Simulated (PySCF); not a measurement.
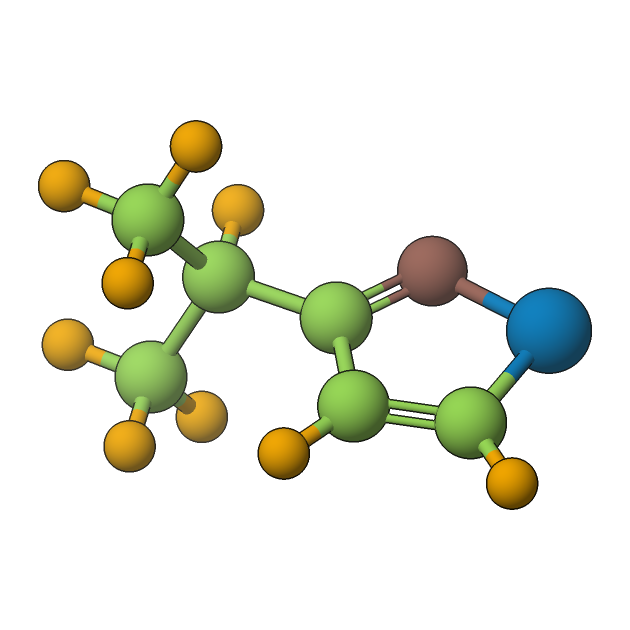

Rendered structure (ball-and-stick style). Double and triple bonds are drawn as two and three sticks. Colours: carbon green, sulfur blue, nitrogen brown, hydrogen orange.

**Which formula does it have?**

C₆H₉NS, 17 atoms: 6 carbon, 9 hydrogen, 1 nitrogen and 1 sulfur.

**Count the bonded pairs by element.**

9 C–H, 5 C–C, 1 C–S, 1 N–S, 1 C–N.

More results for the same structure follow; atom numbers are the same in all pictures, views and colours differ. The computed structure is the end point of a PBE0-D3(BJ)/def2-SVP optimisation. No frequency run is at hand to confirm it as a minimum.

## Shape

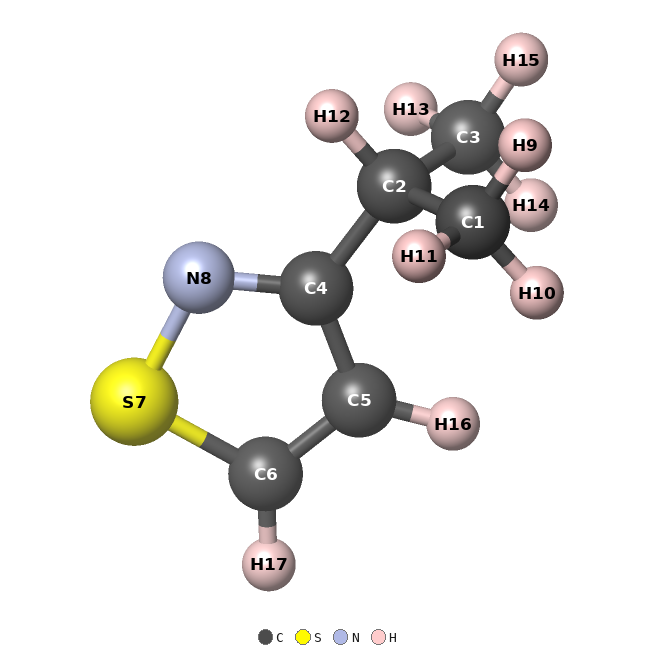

Numbered structure. No frequency run is at hand to confirm it as a minimum.

**How are the neighbours of atom 3 arranged?**

C3 has 4 neighbours (C2 at 1.53, H13 at 1.10, H14 at 1.10, H15 at 1.10 Å); the arrangement is tetrahedral.

**What is the geometry at C4?**

C4 has 3 neighbours (C2 at 1.51, C5 at 1.43, N8 at 1.32 Å); the arrangement is trigonal planar.

**How are the neighbours of atom 6 arranged?**

C6 has 3 neighbours (C5 at 1.37, S7 at 1.71, H17 at 1.09 Å); the arrangement is trigonal planar.

**What is the geometry at S7?**

S7 has 2 neighbours (C6 at 1.71, N8 at 1.66 Å); the arrangement is bent.

**What is the dihedral angle C1–C2–C4–N8?**

118° in size, that is anticlinal.

## NMR shielding

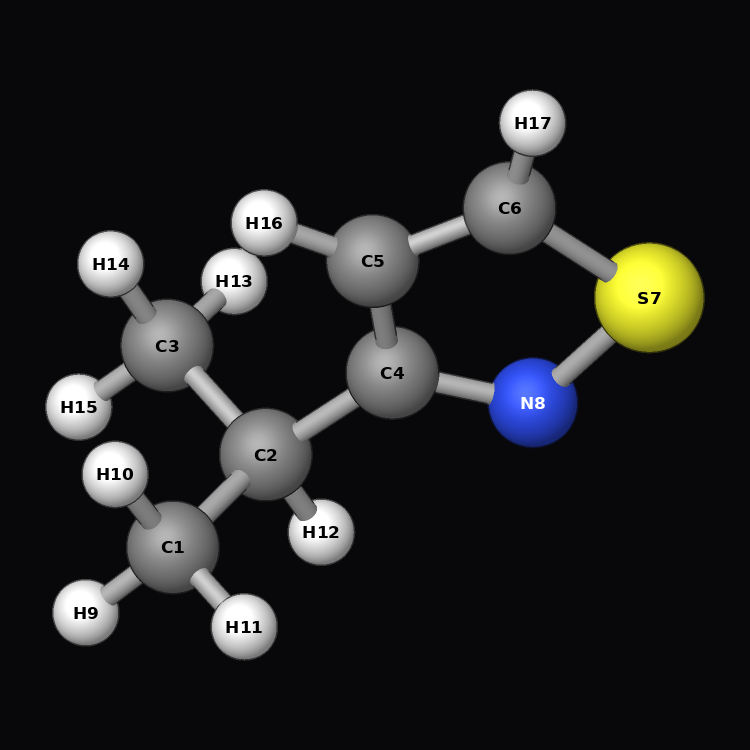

No frequency run is at hand to confirm it as a minimum. Level of theory: GIAO PBE0/pcSseg-1 NMR shielding, non-relativistic, IEF-PCM acetone (PySCF 2.14.0). Principal shieldings σ11 ≤ σ22 ≤ σ33, span Ω = σ33 − σ11, skew κ = 3(σiso − σ22)/Ω.

Give the shielding tensors of the S atoms.

| atom | σ11 | σ22 | σ33 | σiso | Ω | κ |
| --- | --- | --- | --- | --- | --- | --- |
| S7 | −40.2 | 182.1 | 206.7 | 116.2 | 246.9 | −0.80 |

Shieldings and span in ppm.

## Levels of theory compared

No frequency run is at hand to confirm it as a minimum. Program: PySCF 2.14.0.

At this fixed geometry, give dipole (D), HOMO–LUMO gap (eV) at these levels: PBE0/def2-SVPD; PBE0/def2-SVPD in acetone (IEF-PCM); PBE0/def2-SVPD in tetrahydrofuran (IEF-PCM); PBE0/pcSseg-1 in acetone (IEF-PCM); PBE0/pcSseg-1 in tetrahydrofuran (IEF-PCM).

```
                                      level  dipole (D)  HOMO–LUMO gap (eV)
                             PBE0/def2-SVPD        2.32                6.43
        PBE0/def2-SVPD in acetone (IEF-PCM)        3.43                6.44
PBE0/def2-SVPD in tetrahydrofuran (IEF-PCM)        3.24                6.44
         PBE0/pcSseg-1 in acetone (IEF-PCM)        3.35                6.51
 PBE0/pcSseg-1 in tetrahydrofuran (IEF-PCM)        3.17                6.51
```

## Excitation

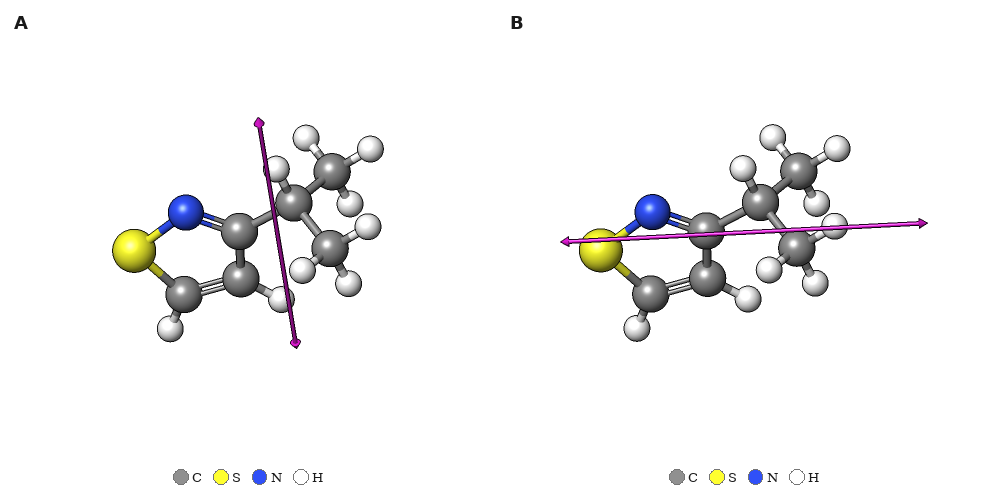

The double arrows show the directions of two transition dipoles from the ground state (lengths mean nothing). No frequency run is at hand to confirm it as a minimum. Level of theory: TDDFT PBE0/def2-SVPD, vertical, IEF-PCM tetrahydrofuran (non-equilibrium linear response), core orbitals frozen in the response (PySCF 2.14.0).

**One belongs to singlet state 1 and one to singlet state 4. Which is which?**

A: state 4, 6.28 eV (197 nm), oscillator strength 0.065, mainly HOMO−1 → LUMO (weight 0.93).
B: state 1, 5.57 eV (223 nm), oscillator strength 0.23, mainly HOMO → LUMO (weight 0.93).

## Ring current

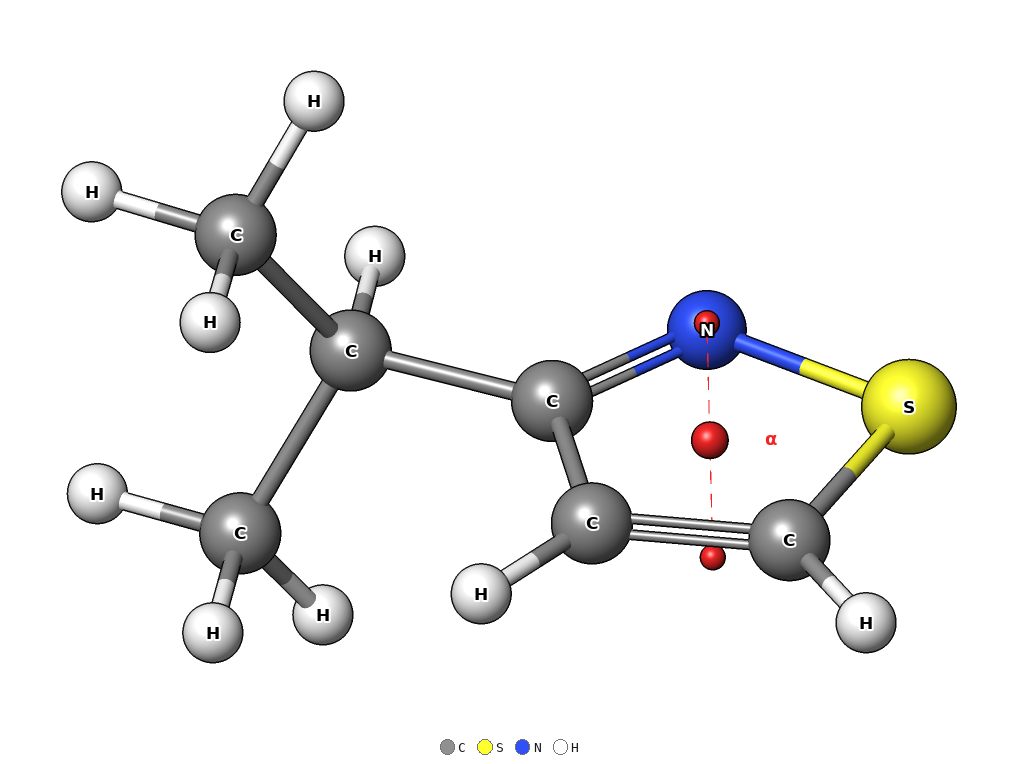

The small points mark where nucleus-independent chemical shifts (NICS) were computed: at the centre of each lettered ring and 1 Å above and below it. No frequency run is at hand to confirm it as a minimum. Method: GIAO PBE0/pcSseg-1 NMR shielding, non-relativistic, IEF-PCM acetone (PySCF 2.14.0).

Give NICS(0), NICS(1) and the out-of-plane component NICS(1)zz for each ring (means of the two sides).

```
ring  members  NICS(0)  NICS(1)  NICS(1)zz
   α     C3NS    −12.6    −11.8      −28.4
```

Values in ppm.

**What do the values say about the ring currents?**

Ring α: diatropic, as in an aromatic ring. NICS is one index among several.

Wall time of the runs with 17 atoms in the input: PBE0/pcSseg-1 NMR shielding (2 runs), 24 to 27 s each; TDDFT PBE0/def2-SVPD (3 runs), 41 to 50 s each; PBE0-D3(BJ)/def2-SVP geometry optimisation, 80 s. They ran on one thread of Arm Neoverse V1. Each time covers all that its run computed. The hosts were shared, so the times are rough.
